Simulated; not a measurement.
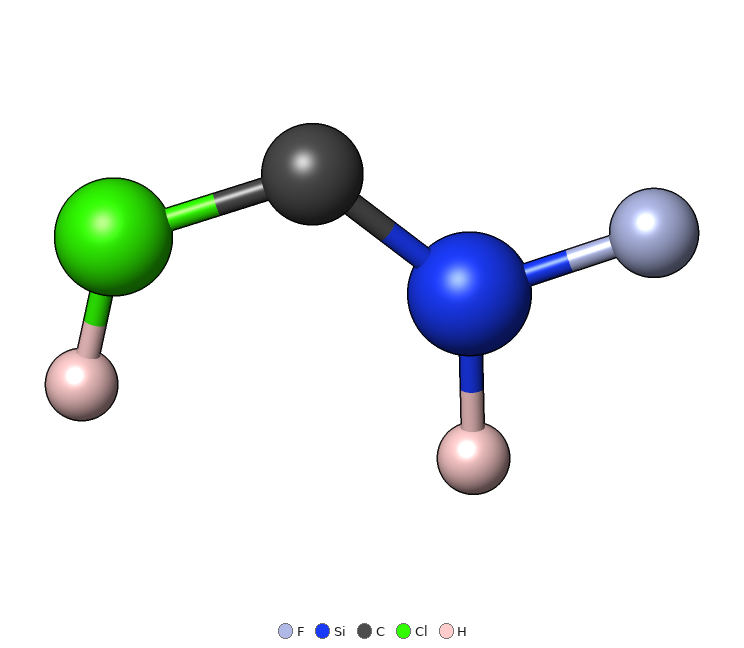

What does the picture show?

It has 6 atoms: 1 carbon, 2 hydrogen, 1 chlorine, 1 fluorine and 1 silicon (CH2ClFSi). The point group is Cs. All atoms lie on one plane. Coordination: 1 Si trigonal planar; 1 C bent; 1 Cl bent.

More results for the same structure follow; atom numbers are the same in all pictures, views and colours differ. The computed structure is the end point of a PBE0-D4/def2-TZVP optimisation. No frequency run is at hand to confirm it as a minimum.

### Electronic properties

No frequency run is at hand to confirm it as a minimum. Properties computed with RKS PBE0-D4/def2-TZVPP.

Predict the main results.

- HOMO energy (Kohn–Sham orbital): −6.01 eV
- LUMO energy (Kohn–Sham orbital): −1.30 eV
- HOMO–LUMO gap: 4.71 eV

### Dipole moment

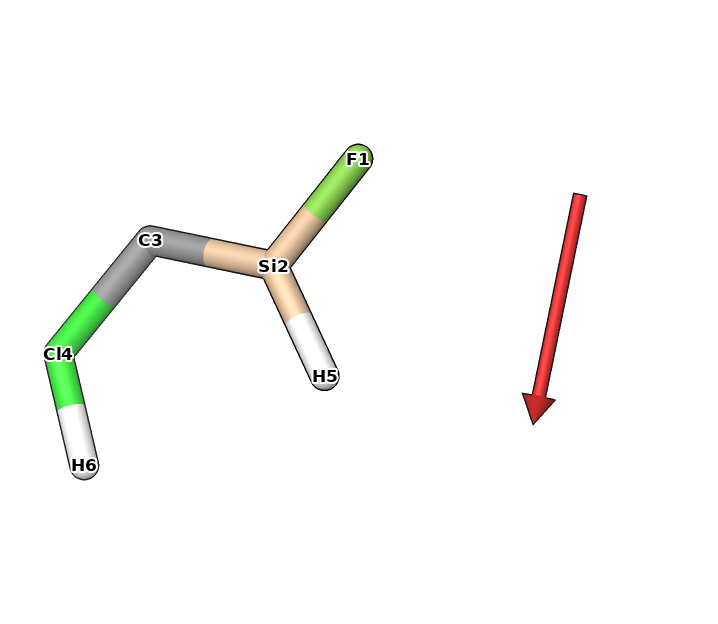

The arrow beside the molecule shows the direction of the dipole moment, from the negative to the positive end (its length means nothing). No frequency run is at hand to confirm it as a minimum. Level of theory: RKS PBE0-D4/def2-TZVP.

> Estimate the dipole moment.

4.32 D; it points from the side of F1 to the side of H6 (the outermost atoms at the two ends).

### Charges

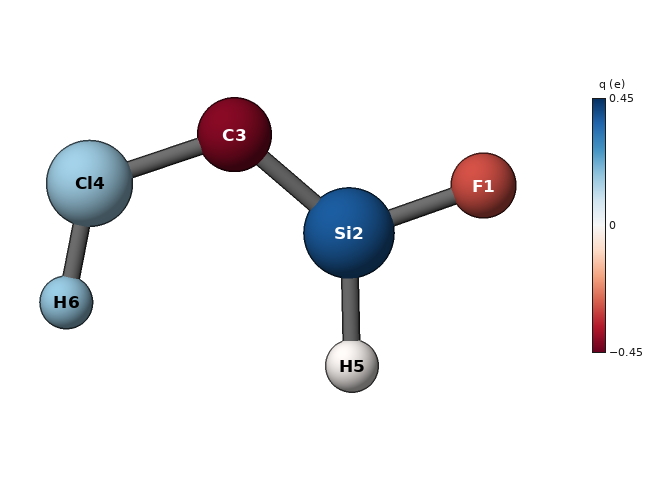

Atoms are coloured by their Mulliken charges. No frequency run is at hand to confirm it as a minimum. Properties computed with RKS PBE0-D4/def2-TZVP.

Give the Mulliken charges atom by atom.

```
atom  value (e)
  F1      −0.29
 Si2       0.38
  C3      −0.41
 Cl4       0.16
  H5      −0.01
  H6       0.17
```

Mulliken values depend strongly on the basis set and can even reverse the polarity of a bond.

Wall-clock times with 6 atoms in the input: PBE0-D4/def2-TZVPP, 2.1 s; PBE0-D4/def2-TZVP, 18 s. They ran on 2 threads of Arm Neoverse V2. Launch command: `dft run in.yaml --threads 2 --pin off --events-out ev --progress --plain --max-ram 4352MiB`. This isn't a like-for-like benchmark. The hosts were shared, so the times are rough. The program was a development build.
